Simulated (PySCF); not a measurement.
```xyz
2
charge 0, multiplicity 1
Cl    1.5345   -2.2659    1.1671
H     0.6553   -1.4000    0.8313
```

What structure does this define?

Formula HCl. The point group is C∞v.

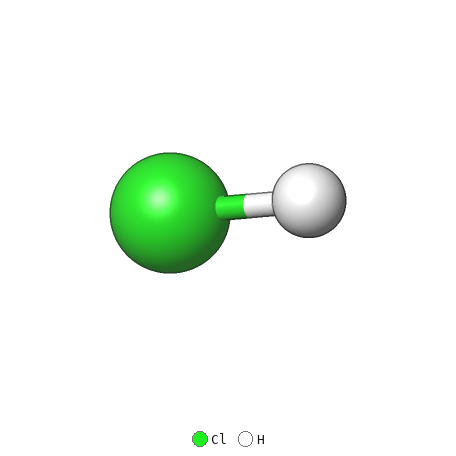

(Drawn from a calculation with PySCF.)

A run of the CCSD(T)/def2-TZVPP calculation behind this (2 atoms in its input) took 1.6 s of wall time on 4 threads of Arm Neoverse V2. The host was shared, so the time is rough.
